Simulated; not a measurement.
# AlCl3 monolayer in a perpendicular field

Wanted: the out-of-plane response of the AlCl3 monolayer. A positive field points along +c.

Main program and level: unnamed code; plane-wave DFT, PBE-D3(BJ), built-in PAW (set soft_1); PAW set soft_1.

## Step 1: Starting point

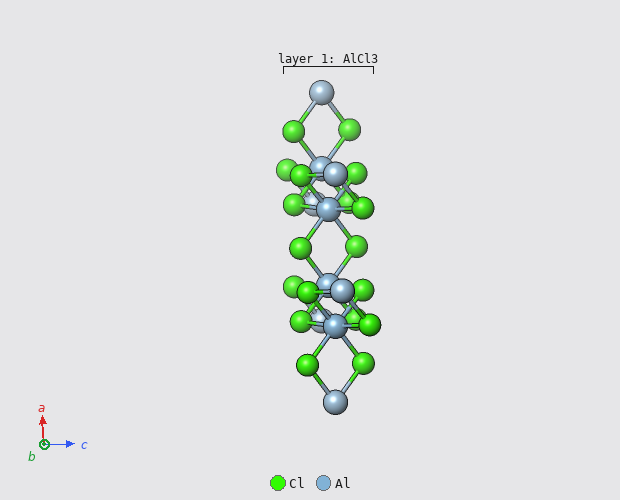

The starting structure, seen from the side, with the c axis across the page (chlorine green, aluminium light blue). 2×1×1 cells are drawn. Some periodic images of atoms are drawn too.

The cell holds 8 atoms: 6 Cl and 2 Al. Its edges and angles: a = 5.563 Å, b = 5.563 Å, c = 36.037 Å, α = 90.0°, β = 90.0°, γ = 120.0°. Vacuum lies along c.

## Step 2: Relaxation

The starting cell is a guess, so the in-plane lattice and the atoms are relaxed first, with the slab cut off from its images along the normal.

input.yaml reads:

```yaml
crystal:
  lattice:
    - [5.56325, 0.0, 0.0]
    - [-2.781625, 4.8179158276, 0.0]
    - [0.0, 0.0, 36.0368419994]
  atoms:
    - { symbol: Cl, position: [0.64, 0.0, 0.4648021045] }
    - { symbol: Cl, position: [0.0, 0.64, 0.4648021045] }
    - { symbol: Cl, position: [0.36, 0.36, 0.4648021045] }
    - { symbol: Al, position: [0.3333333333, 0.6666666667, 0.5] }
    - { symbol: Al, position: [0.6666666667, 0.3333333333, 0.5] }
    - { symbol: Cl, position: [0.36, 0.0, 0.5351978955] }
    - { symbol: Cl, position: [0.0, 0.36, 0.5351978955] }
    - { symbol: Cl, position: [0.64, 0.64, 0.5351978955] }
  periodic: [true, true, false]
kpoints:
  mp_grid: { grid: [6, 6, 1] }
hamiltonian:
  xc: pbe
  dispersion: d3bj
  pseudopotentials: { kind: paw, paw: { folder: soft_1 } }
scf:
  occupations: { method: fermi_dirac, width: 0.05 }
  convergence: { dr2_threshold: 1.0e-09 }
relax:
  f_tol: 0.004
  max_steps: 90
  cell: {}
output:
  write_potential: true
  write_density: true
  volumetric_format: npy
```

Run with:

```sh
$ dft run input.yaml --threads 2 --pin off --max-ram 3072MiB --backend cpu --events-out ev --progress --plain --runs-dir out
```

Numbers of over 12 decimals in the logs are rounded to 6 here.

What it wrote:

```text
Warning: relax.cell: scf.convergence.dr2_threshold = 1e-9 eV is looser than the 5.08995194429e-10 eV advised for a relaxation that steers and ends on the stress (1e-10 eV for each atom of the cell: 8, times the square of relax.cell.stress_2d_tol = 0.05 N/m over 12.5 Å (the atoms' height at the walk's start and 5 Å past either face), 3.988e-2 GPa, over a crystal's default 0.05). What an SCF threshold leaves in a stress goes as its square root, and in the free energy as the threshold itself, and one threshold admits the most on a small cell: [figures from the program's tests cut] Set scf.convergence.dr2_threshold to 5.08995194429e-10 eV or tighter. [rest of the remark cut]
Engine: dft, aarch64-unknown-linux-gnu
Pseudopotentials: kind: paw
Pseudopotential: Cl, paw, valence charge 7, recommended cutoff 420 eV (normal), soft_1/Cl.paw
Pseudopotential: Al, paw, valence charge 3, recommended cutoff 420 eV (normal), soft_1/Al.paw
Functional definition: PBE
  parameter kappa = 0.804
  parameter beta = 0.066725
  exchange = pbe_x(kappa = kappa, mu = beta*pi^2/3)
  correlation = pbe_c(beta = beta)
Crystal: 8 atoms, lattice volume = 965.905 Å³
Basis set: ecut = 420 eV, 18901 PW (Γ), exchange–correlation on 80×80×486 points (8 copies of the dense FFT grid, shifted against one another)
Bands: 32, of which v1, the nominal top of the filled ones, is band 24 counted from 1 (23 counted from 0)
Symmetry: 12 space group operations
Space group: P-31m (ITA 162), of the structure as read, at distance tolerance 9.9e-5 Å
k-points: 7 of 36
Non-local potential: Cl, projectors of the file, l = 0: 2, l = 1: 2, l = 2: 1
Non-local potential: Al, projectors of the file, l = 0: 2, l = 1: 2, l = 2: 1
PAW form: soft (Blöchl's): semilocal exchange-correlation on the pseudo side does not see the compensation charge
PAW one-centre angular grid: Cl, 110 points (default); XC on 64 Gauss nodes
PAW one-centre angular grid: Al, 110 points (default); XC on 64 Gauss nodes
Initial density: superposition of atomic densities (neutral atoms: chi_scale 0, normalization atom)
Initial wavefunctions: pseudopotential atomic-orbital guess
Functional: x = pbe(κ = 0.804, μ = 0.219515), c = pbe(β = 0.066725)
SCF iter   1: F=—  HF=-7564.785920 eV  |F-HF|=—  |Δ(HF+E_count)|=         —  Δρ=1.55e-2  dr2=2.65e0  ethr=3.10e-3  ⟨swp⟩=24.1  Hψ=2608  notcnv=0
preconditioner: auto → Resta (q_TF=auto, 1.654 Å⁻¹)  ε∞=1.4  [insulator: Δε(μ)=6.622 eV  Ē_g=13.575 eV  σ=0.050 eV  W_gap=1.00  n_scr=84 (ndim 8)  ℏωp=8.3 eV  f_vac=0.810  D(μ)=0.00/eV (n_scr^D=0)  ε∞_Penn≈1.4  vacuum switching on, ρ_ref=1.3e-2 e/Å³]
SCF iter   2: F=—  HF=-7564.013180 eV  |F-HF|=—  |Δ(HF+E_count)|=   7.73e-1  Δρ=6.03e-3  dr2=2.28e-1  ethr=3.10e-3  ⟨swp⟩=4.9  Hψ=627  notcnv=0  defer=13
SCF iter   3: F=—  HF=-7563.972158 eV  |F-HF|=—  |Δ(HF+E_count)|=   4.10e-2  Δρ=2.24e-3  dr2=2.92e-2  ethr=4.75e-4  ⟨swp⟩=3.4  Hψ=464  notcnv=0  defer=16
SCF iter   4: F=—  HF=-7563.970501 eV  |F-HF|=—  |Δ(HF+E_count)|=   1.66e-3  Δρ=5.04e-4  dr2=4.68e-3  ethr=6.08e-5  ⟨swp⟩=3.6  Hψ=526  notcnv=0  defer=16
SCF iter   5: F=—  HF=-7563.969700 eV  |F-HF|=—  |Δ(HF+E_count)|=   8.01e-4  Δρ=9.41e-5  dr2=3.40e-5  ethr=9.74e-6  ⟨swp⟩=3.0  Hψ=452  notcnv=0  defer=16
SCF iter   6: F=—  HF=-7563.969792 eV  |F-HF|=—  |Δ(HF+E_count)|=   9.17e-5  Δρ=2.05e-5  dr2=2.50e-6  ethr=7.09e-8  ⟨swp⟩=3.3  Hψ=522  notcnv=0  defer=16
SCF iter   7: F=—  HF=-7563.970015 eV  |F-HF|=—  |Δ(HF+E_count)|=   2.23e-4  Δρ=2.35e-6  dr2=8.69e-8  ethr=5.22e-9  ⟨swp⟩=2.9  Hψ=490  notcnv=0  defer=16
SCF iter   8: F=—  HF=-7563.970015 eV  |F-HF|=—  |Δ(HF+E_count)|=   2.37e-9  Δρ=4.84e-7  dr2=2.41e-9  ethr=1.81e-10  ⟨swp⟩=3.6  Hψ=529  notcnv=0  defer=16
SCF iter   9: F=-7563.970015 eV  HF=-7563.970015 eV  |F-HF|=2.77e-10  |Δ(HF+E_count)|=  2.15e-10  Δρ=1.03e-7  dr2=6.63e-11  ethr=2.08e-12  ⟨swp⟩=11.6  Hψ=1847  notcnv=0
SCF 1 converged in 9 iterations: F = -7563.970015 eV  dr2 = 6.63e-11
  greatest PAW one-centre occupation: 0.907 electrons in one spin orbital (limit 2), on the Cl atom at site 7 (counted from 0), in its partial waves of l = 0
relax step   1: F+E_penalty+E_count = -7563.97001466 eV  Δ(F+E_penalty+E_count) = +0.000e0 eV  max|allowed force component| = 1.743e0 eV/Å  Δτ_max = 0.0000 Å  P = +9.973 N/m  Ω = 965.905 Å³  fix = [c, alpha, beta]  reactions: c +0.000 N/m  (9 SCF iters, accepted)
Crystal: 8 atoms, lattice volume = 1030.690 Å³
Basis set: ecut = 420 eV, 20269 PW (Γ), exchange–correlation on 80×80×486 points (8 copies of the dense FFT grid, shifted against one another)
Initial density: handed on by an earlier stage of this run
Initial wavefunctions: those handed on with the density
iter 1 solved again at ethr=4.92e-4 eV; its pass at ethr=3.10e-3 eV (dr2=2.36e-1 eV) is discarded
SCF iter   1: F=—  HF=-7565.192984 eV  |F-HF|=—  |Δ(HF+E_count)|=         —  Δρ=2.90e-3  dr2=2.32e-1  ethr=4.92e-4  ⟨swp⟩=3.4  Hψ=1847  notcnv=0
preconditioner: auto → Resta (q_TF=auto, 1.636 Å⁻¹)  ε∞=1.4  [insulator: Δε(μ)=5.893 eV  Ē_g=12.536 eV  σ=0.050 eV  W_gap=1.00  n_scr=84 (ndim 8)  ℏωp=8.0 eV  f_vac=0.815  D(μ)=0.00/eV (n_scr^D=0)  ε∞_Penn≈1.4  vacuum switching on, ρ_ref=1.1e-2 e/Å³]
SCF iter   2: F=—  HF=-7565.126906 eV  |F-HF|=—  |Δ(HF+E_count)|=   6.61e-2  Δρ=1.02e-3  dr2=1.65e-2  ethr=4.83e-4  ⟨swp⟩=4.4  Hψ=576  notcnv=0  defer=5
SCF iter   3: F=—  HF=-7565.120972 eV  |F-HF|=—  |Δ(HF+E_count)|=   5.93e-3  Δρ=4.36e-4  dr2=1.67e-3  ethr=3.44e-5  ⟨swp⟩=3.1  Hψ=553  notcnv=0  defer=8
SCF iter   4: F=—  HF=-7565.120873 eV  |F-HF|=—  |Δ(HF+E_count)|=   9.94e-5  Δρ=1.33e-4  dr2=2.66e-4  ethr=3.48e-6  ⟨swp⟩=3.4  Hψ=480  notcnv=0  defer=8
SCF iter   5: F=—  HF=-7565.120837 eV  |F-HF|=—  |Δ(HF+E_count)|=   3.56e-5  Δρ=2.94e-5  dr2=4.68e-6  ethr=5.55e-7  ⟨swp⟩=3.0  Hψ=425  notcnv=0  defer=8
SCF iter   6: F=—  HF=-7565.121017 eV  |F-HF|=—  |Δ(HF+E_count)|=   1.80e-4  Δρ=6.59e-6  dr2=7.80e-7  ethr=9.74e-9  ⟨swp⟩=3.4  Hψ=532  notcnv=0  defer=8
SCF iter   7: F=—  HF=-7565.121017 eV  |F-HF|=—  |Δ(HF+E_count)|=   1.14e-7  Δρ=1.57e-6  dr2=2.83e-8  ethr=1.62e-9  ⟨swp⟩=2.9  Hψ=426  notcnv=0  defer=8
SCF iter   8: F=—  HF=-7565.121017 eV  |F-HF|=—  |Δ(HF+E_count)|=   6.83e-9  Δρ=5.89e-7  dr2=8.99e-9  ethr=5.89e-11  ⟨swp⟩=3.4  Hψ=535  notcnv=0  defer=8
SCF iter   9: F=-7565.121017 eV  HF=-7565.121017 eV  |F-HF|=4.33e-10  |Δ(HF+E_count)|=   1.99e-9  Δρ=1.53e-7  dr2=5.82e-10  ethr=2.08e-12  ⟨swp⟩=10.0  Hψ=1980  notcnv=0
SCF 2 converged in 9 iterations: F = -7565.121017 eV  dr2 = 5.82e-10
[...]
SCF iter   3: F=—  HF=-7565.350574 eV  |F-HF|=—  |Δ(HF+E_count)|=   1.14e-3  Δρ=2.24e-4  dr2=4.84e-4  ethr=8.91e-6  ⟨swp⟩=3.3  Hψ=513  notcnv=0  defer=8
SCF iter   4: F=—  HF=-7565.350599 eV  |F-HF|=—  |Δ(HF+E_count)|=   2.53e-5  Δρ=8.27e-5  dr2=7.86e-5  ethr=1.01e-6  ⟨swp⟩=2.9  Hψ=407  notcnv=0  defer=8
SCF iter   5: F=—  HF=-7565.350537 eV  |F-HF|=—  |Δ(HF+E_count)|=   6.21e-5  Δρ=1.81e-5  dr2=2.86e-6  ethr=1.64e-7  ⟨swp⟩=2.9  Hψ=511  notcnv=0  defer=8
SCF iter   6: F=—  HF=-7565.350750 eV  |F-HF|=—  |Δ(HF+E_count)|=   2.13e-4  Δρ=2.71e-6  dr2=9.23e-8  ethr=5.95e-9  ⟨swp⟩=2.7  Hψ=451  notcnv=0  defer=8
SCF iter   7: F=—  HF=-7565.350750 eV  |F-HF|=—  |Δ(HF+E_count)|=   3.42e-8  Δρ=7.28e-7  dr2=7.74e-9  ethr=1.92e-10  ⟨swp⟩=3.4  Hψ=545  notcnv=0  defer=8
SCF iter   8: F=-7565.350750 eV  HF=-7565.350750 eV  |F-HF|=1.50e-10  |Δ(HF+E_count)|=  4.00e-11  Δρ=1.43e-7  dr2=2.95e-10  ethr=2.08e-12  ⟨swp⟩=11.4  Hψ=1799  notcnv=0
SCF 3 converged in 8 iterations: F = -7565.350750 eV  dr2 = 2.95e-10
relax step   3: F+E_penalty+E_count = -7565.35075001 eV  Δ(F+E_penalty+E_count) = -2.297e-1 eV  max|allowed force component| = 1.680e-1 eV/Å  Δτ_max = 0.0151 Å  P = +0.759 N/m  Ω = 1087.362 Å³  energy of the carried Pulay correction = -1.225e-3 eV  fix = [c, alpha, beta]  reactions: c +0.000 N/m  (8 SCF iters, accepted)
[...]
relax step   4: F+E_penalty+E_count = -7565.36237856 eV  Δ(F+E_penalty+E_count) = -1.163e-2 eV  max|allowed force component| = 7.241e-2 eV/Å  Δτ_max = 0.0298 Å  P = +0.025 N/m  Ω = 1103.895 Å³  energy of the carried Pulay correction = -1.381e-3 eV  fix = [c, alpha, beta]  reactions: c +0.000 N/m  (8 SCF iters, accepted)
[...]
relax step   5: F+E_penalty+E_count = -7565.36561890 eV  Δ(F+E_penalty+E_count) = -3.240e-3 eV  max|allowed force component| = 3.890e-3 eV/Å  Δτ_max = 0.0166 Å  P = -0.045 N/m  Ω = 1105.725 Å³  energy of the carried Pulay correction = -1.398e-3 eV  fix = [c, alpha, beta]  reactions: c -0.000 N/m  (7 SCF iters, accepted)
[...]
relax step   6: F+E_penalty+E_count = -7565.36855115 eV  Δ(F+E_penalty+E_count) = -2.932e-3 eV  max|allowed force component| = 4.012e-3 eV/Å  Δτ_max = 0.0000 Å  P = -0.032 N/m  Ω = 1105.725 Å³  fix = [c, alpha, beta]  reactions: c -0.000 N/m  stress off target by 3.15e-2 N/m on what of the cell is left free  SCF on the basis re-selected at this cell (its energy is not comparable with the rows above)  (7 SCF iters)
[...]
relax step   7: F+E_penalty+E_count = -7565.36857288 eV  Δ(F+E_penalty+E_count) = -2.174e-5 eV  max|allowed force component| = 8.416e-4 eV/Å  Δτ_max = 0.0015 Å  P = -0.021 N/m  Ω = 1105.725 Å³  fix = [c, alpha, beta]  reactions: c -0.000 N/m  (5 SCF iters, accepted)
iter 1 solved again at ethr=3.07e-6 eV; its pass at ethr=3.10e-3 eV (dr2=1.47e-3 eV) is discarded
SCF iter   1: F=—  HF=-7565.368419 eV  |F-HF|=—  |Δ(HF+E_count)|=         —  Δρ=2.01e-6  dr2=5.11e-8  ethr=3.07e-6  ⟨swp⟩=5.3  Hψ=3031  notcnv=0
eigensolver tolerance schedule: the retry pair's looser diagonalisation over-reported the residual by 28774.18 of it (diagonalisation noise at an unbounded share of the residual, at the tolerance the schedule requests for it); recorded, not acted on — ethr = c·dr2/N_el stays at c = 1.0e-1
SCF iter   2: F=—  HF=-7565.368573 eV  |F-HF|=—  |Δ(HF+E_count)|=   1.54e-4  Δρ=1.84e-6  dr2=7.04e-8  ethr=1.07e-10  ⟨swp⟩=6.3  Hψ=980  notcnv=0
SCF iter   3: F=—  HF=-7565.368573 eV  |F-HF|=—  |Δ(HF+E_count)|=   1.60e-8  Δρ=9.11e-7  dr2=1.22e-8  ethr=1.07e-10  ⟨swp⟩=3.0  Hψ=362  notcnv=0
SCF iter   4: F=—  HF=-7565.368573 eV  |F-HF|=—  |Δ(HF+E_count)|=   2.22e-9  Δρ=6.10e-7  dr2=5.42e-9  ethr=2.55e-11  ⟨swp⟩=2.3  Hψ=343  notcnv=0
SCF iter   5: F=-7565.368573 eV  HF=-7565.368573 eV  |F-HF|=1.74e-10  |Δ(HF+E_count)|=  8.17e-10  Δρ=1.62e-7  dr2=2.31e-10  ethr=2.08e-12  ⟨swp⟩=18.3  Hψ=2277  notcnv=0
SCF 8 converged in 5 iterations: F = -7565.368573 eV  dr2 = 2.31e-10
relax step   8: F+E_penalty+E_count = -7565.36857288 eV  Δ(F+E_penalty+E_count) = -2.083e-10 eV  max|allowed force component| = 8.400e-4 eV/Å  Δτ_max = 0.0000 Å  P = -0.021 N/m  Ω = 1105.725 Å³  fix = [c, alpha, beta]  reactions: c -0.000 N/m  stress off target by 2.06e-2 N/m on what of the cell is left free  SCF on the basis re-selected at this cell (its energy is not comparable with the rows above)  (5 SCF iters)
basis re-selected at this cell: Δ(F+E_penalty+E_count) = -2.083e-10 eV, ΔP = +0.000 N/m vs the last step (what re-selecting the basis moved, of the pressure what is left beyond the Pulay correction that the steps carried, after the strain that the cell walked since its last selection, with what the two solves' SCF thresholds leave and, on support functions, any second-order correction that the steps lacked; it is no  [...]
SCF converged after 5 iterations
Free energy (F): -7565.368573 eV
Harris-Foulkes:  -7565.368573 eV  (|F-HF|=1.74e-10)
Internal energy: -7565.368573 eV  (E = F + TS)
E sigma→0 (E₀):  -7565.368573 eV
Fermi energy:    -5.128069 eV
--- Per-component energies (eV) ---
  E_band       = -605.461104
  E_kinetic    = 968.889571
  E_local      = -52030.556332  (includes V_loc(G=0)·N_el)
  E_nonlocal   = 204.572836
  E_hartree    = 25518.033015
  E_xc         = -722.723105
  E_vxc        = -760.866626  (∫ρ·V_xc dr)
  E_paw        = -4892.800395  (= ΣΔE_a)
  E_vpaw       = -23.567662  (= ΣTr[D̂ρ^β])
  E_aug_tail   = 0.000643  (compensation charges beyond the density's cutoff)
  E_ewald      = 23390.468240
  E_disp       = -1.253046  (pairwise vdW)
  E_smearing   = -0.000000  (= −TS)
  E_closure    = -0.000000  (closes the sum)
  Σ components = -7565.368573   (vs F -7565.368573, Δ=0.00e0)
--- Forces (eV/Å), atoms counted from 1 ---
  atom   1  Cl     0.00083996    -0.00000000    -0.00069931
  atom   2  Cl    -0.00041998     0.00072743    -0.00069931
  atom   3  Cl    -0.00041998    -0.00072743    -0.00069931
  atom   4  Al     0.00000000     0.00000000    -0.00000000
  atom   5  Al     0.00000000    -0.00000000     0.00000000
  atom   6  Cl    -0.00083996    -0.00000000     0.00069931
  atom   7  Cl     0.00041998    -0.00072743     0.00069931
  atom   8  Cl     0.00041998     0.00072743     0.00069931
  max |Σ_I F_I| component: 1.97e-17 eV/Å
--- 2D stress c σ (N/m, compression-positive) ---
       -0.020640       0.000000      -0.000000
        0.000000      -0.020640       0.000000
       -0.000000       0.000000      -0.000000
  P = ½ c Tr σ = -0.0206 N/m
--- Band table (eV; the first three rows and the last of 7) ---
  k-point 0: bands = [... 20 lower, -8.0555, -8.0555, -7.9604, -7.9604, -2.3263, -2.2338, -0.6871 (-0.6871°), -0.2645 (-0.2656°), ... 4 higher]
  k-point 1: bands = [... 20 lower, -8.3663, -8.1538, -8.0405, -7.9600, -2.2732, -2.0340, -0.4182 (-0.4182°), -0.3307 (-0.3308°), ... 4 higher]
  k-point 2: bands = [... 20 lower, -8.3770, -8.1701, -8.1041, -8.0234, -2.2795, -1.8205, -0.2231 (-0.2232°), -0.0657 (-0.0657°), ... 4 higher]
  k-point 6: bands = [... 20 lower, -8.4764, -8.1956, -7.9992, -7.9992, -2.2246, -2.2246, -0.2729, -0.2729, ... 4 higher]
  ° read free of the cell's end (the report's vacuum.weakly_bound_levels)
--- Relaxed structure (6 steps of the walk, 6 accepted, 2 SCFs on fresh bases) ---
  F+E_penalty+E_count = -7565.36857288 eV   max|allowed force component| = 8.400e-4 eV/Å   (the final SCF, on the basis selected at the relaxed cell)
  cell:  # Å, volume = 1105.7253 Å³
    - [5.952302, 0, 0]
    - [-2.976151, 5.154845, 0]
    - [0, 0, 36.0368419994]
  atoms:
    - { symbol: Cl, position: [0.641732, 0, 0.462952] }
    - { symbol: Cl, position: [0, 0.641732, 0.462952] }
    - { symbol: Cl, position: [0.358268, 0.358268, 0.462952] }
    - { symbol: Al, position: [0.333333, 0.666667, 0.5] }
    - { symbol: Al, position: [0.666667, 0.333333, 0.5] }
    - { symbol: Cl, position: [0.358268, 0, 0.537048] }
    - { symbol: Cl, position: [-2.7755575615628914e-17, 0.358268, 0.537048] }
    - { symbol: Cl, position: [0.641732, 0.641732, 0.537048] }
```

Run time: 87 s. Hardware: 2 threads of Arm Neoverse V1, shared host; peak memory 1.1 GiB; 2.8 min of CPU time.

Relaxation path:

```tsv
step	energy less that of the first step (eV)	largest force component (eV/Å)	volume (Å³)
1	0.0000	1.7433	965.91
2	-1.1510	0.5830	1030.69
3	-1.3807	0.1680	1087.36
4	-1.3924	0.0724	1103.90
5	-1.3956	0.0039	1105.73
6*	-1.3985	0.0040	1105.73
7	-1.3986	0.0008	1105.73
8*	-1.3986	0.0008	1105.73
```

Relaxation steps marked * repeat the geometry before them on a plane-wave basis chosen anew for their cell, so energy and pressure can jump there.

The run keeps the 12 symmetry operations that it works with, so distortions that break them were not tested.

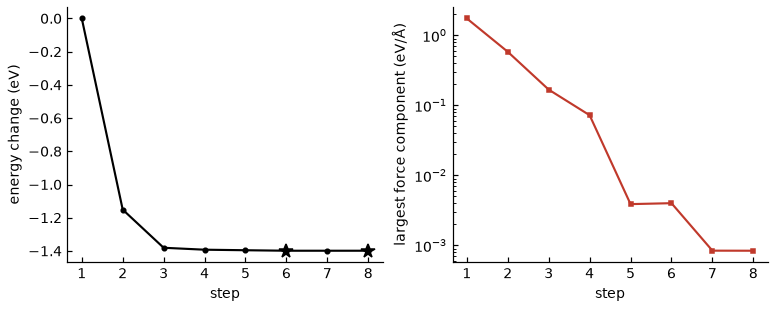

Energy and largest force along the relaxation. Stars mark steps on a basis chosen anew.

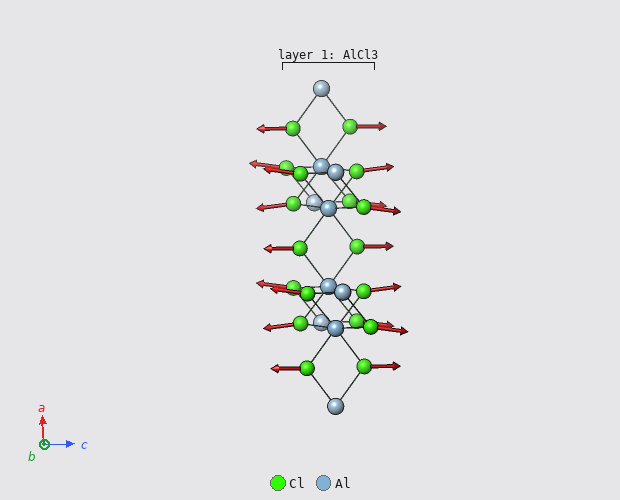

Displacements in the relaxation, exaggerated, measured against the changing cell; the longest in the cell stands for 0.07 Å. 2×1×1 cells are drawn. Some periodic images of atoms are drawn too.

```tsv
cell as run	before	after	change
a (Å)	5.563	5.952	+7.0 %
b (Å)	5.563	5.952	+7.0 %
```

The atoms that moved most (Å, along periodic axes as changes of fractional coordinates times the final cell, across vacuum about the mean position):

```tsv
atom	dx	dy	dz	length
Cl3	-0.005	-0.009	-0.067	0.067
Cl7	0.005	-0.009	0.067	0.067
Cl6	-0.010	0.000	0.067	0.067
Cl1	0.010	0.000	-0.067	0.067
Cl2	-0.005	0.009	-0.067	0.067
Cl8	0.005	0.009	0.067	0.067
```

Final coordinates:

```cif
data_structure
_symmetry_space_group_name_H-M 'P 1'
_symmetry_Int_Tables_number 1
_cell_length_a 5.9523
_cell_length_b 5.9523
_cell_length_c 36.0368
_cell_angle_alpha 90.000
_cell_angle_beta 90.000
_cell_angle_gamma 120.000
_cell_volume 1105.73
loop_
_atom_site_label
_atom_site_type_symbol
_atom_site_fract_x
_atom_site_fract_y
_atom_site_fract_z
_atom_site_occupancy
Cl1 Cl 0.64173 0.00000 0.46295 1
Cl2 Cl 0.00000 0.64173 0.46295 1
Cl3 Cl 0.35827 0.35827 0.46295 1
Al4 Al 0.33333 0.66667 0.50000 1
Al5 Al 0.66667 0.33333 0.50000 1
Cl6 Cl 0.35827 0.00000 0.53705 1
Cl7 Cl 0.00000 0.35827 0.53705 1
Cl8 Cl 0.64173 0.64173 0.53705 1
```

Numbers from this step:

```yaml
gap_on_the_k_mesh: 5.529 eV
```

The lattice constant a goes from 5.563 to 5.952 Å.

(Part 1 of 2 ends here.)

[Logs are printed without paths, hosts, clocks, repeated set-up lines and the standing remarks that a program may print on its own settings, such as how far it seeks lower states.]

[Hosts, paths, dates, database ids (printed as entryN), source tags and the programs' standing remarks are cut or masked in the printed files.]

[Maps of the electrostatic potential energy from the program leave out the sawtooth potential of an applied field or a dipole correction, so their vacuum need not be flat; planar profiles and work functions include it.]
